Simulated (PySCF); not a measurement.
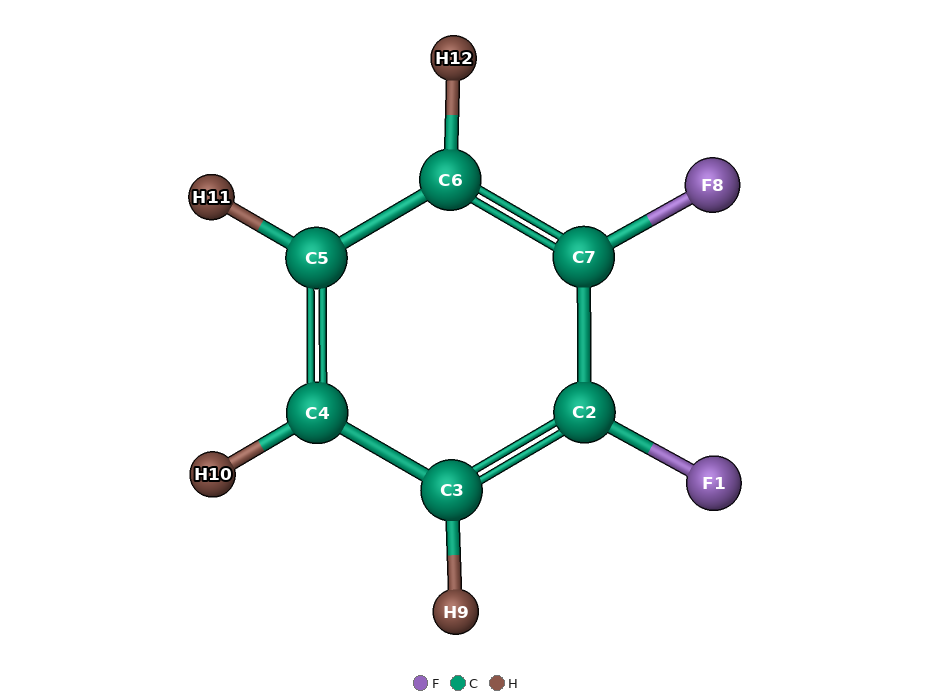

The computed structure is the end point of a PBE0-D3(BJ)/def2-SVP optimisation. No frequency run is at hand to confirm it as a minimum. Level of theory: B3LYP/6-31G* indirect spin-spin coupling, non-relativistic, gas phase (PySCF 2.14.0). Isotopes: 13C, 19F, 1H.

Give the spin–spin coupling constants of these pairs, with the number of bonds between them: F1/C2, F1/C3, C2/F8, C6/F8, F1/F8, F1/C4, F1/H9, F1/C6, C3/F8, C5/F8, F8/H12.

| pair | bonds apart | J (Hz) |
| --- | --- | --- |
| F1, C2 | 1 | −192.9 |
| F1, C3 | 2 | 14.7 |
| C2, F8 | 2 | 11.4 |
| C6, F8 | 2 | 14.9 |
| F1, F8 | 3 | −7.1 |
| F1, C4 | 3 | 1.0 |
| F1, H9 | 3 | 4.5 |
| F1, C6 | 3 | −1.5 |
| C3, F8 | 3 | −1.5 |
| C5, F8 | 3 | 1.1 |
| F8, H12 | 3 | 4.6 |

Density functionals are unreliable for couplings to fluorine, so those rows may be far off.

The B3LYP/6-31G* indirect spin-spin coupling run behind this (12 atoms in its input) took 15 s (wall time) on one thread (processor not recorded).
